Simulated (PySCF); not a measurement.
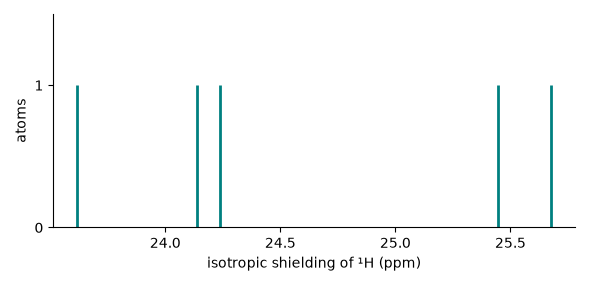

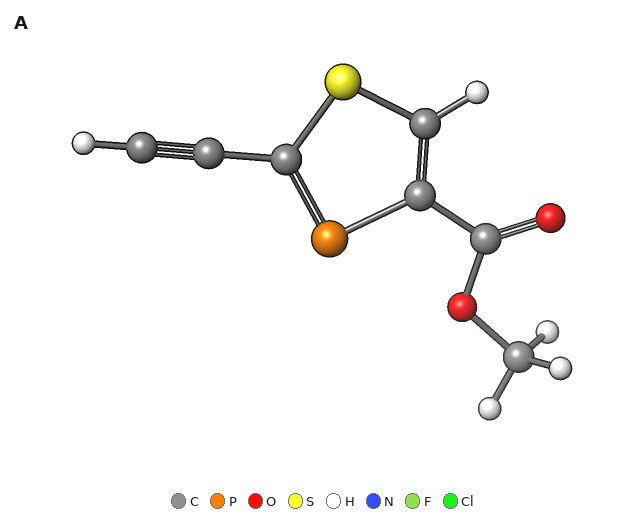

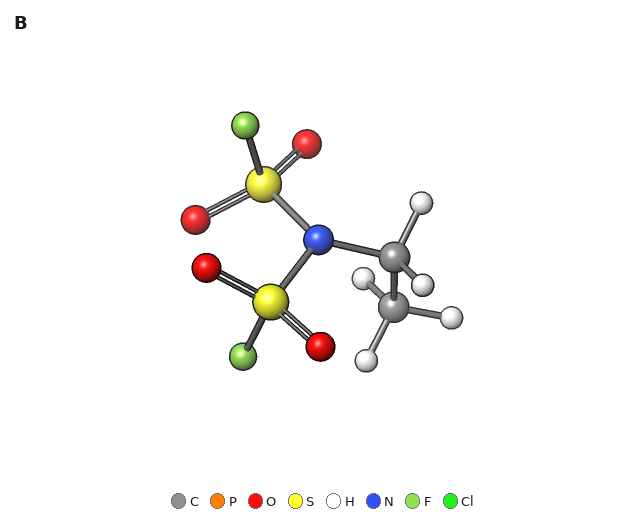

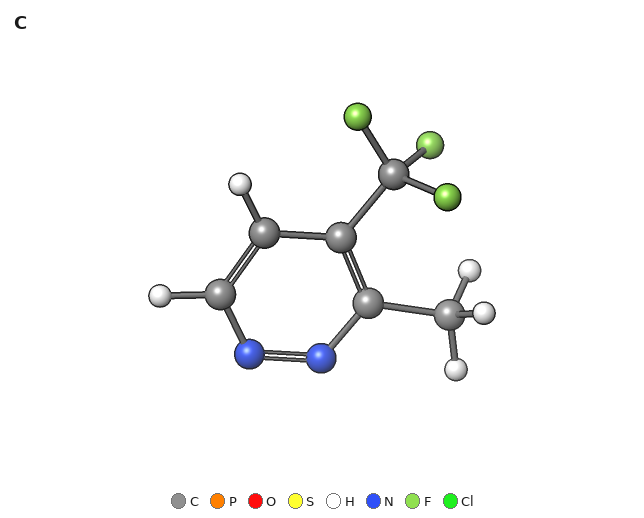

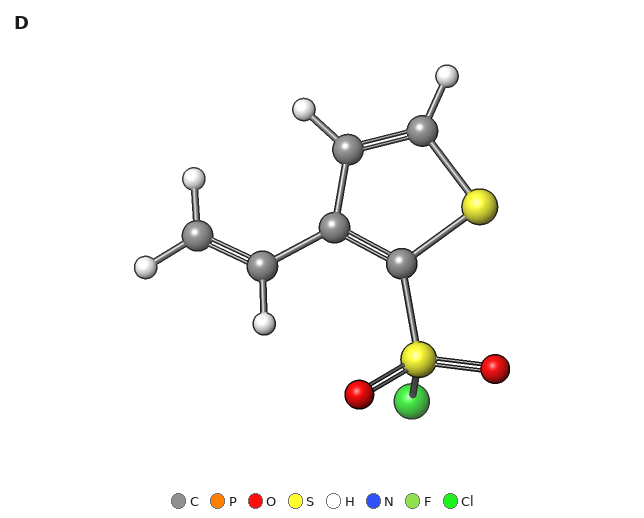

The sticks are computed shieldings of one of the molecules, for one fixed geometry (GFN2-xTB) with near-equal lines merged to their mean. Low shielding means a high chemical shift. Method: GIAO PBE0/pcSseg-1 NMR shielding, non-relativistic, gas phase (PySCF 2.14.0).

### Which molecule gives this pattern?

D, `C=Cc1ccsc1S(=O)(=O)Cl`. Its 5 H atoms give lines at 23.62, 24.14, 24.24, 25.45, 25.68 ppm.

The geometry is semi-empirical. Around P such bond lengths and angles can be off by a tenth of an ångström or more and by several degrees, and values that hang on the shape move with them.

Time and hardware: 4 timed runs behind this (PBE0/pcSseg-1 NMR shielding; inputs of 16 atoms) took 94 s to 2.6 min of wall time each, on one thread (processor not recorded).
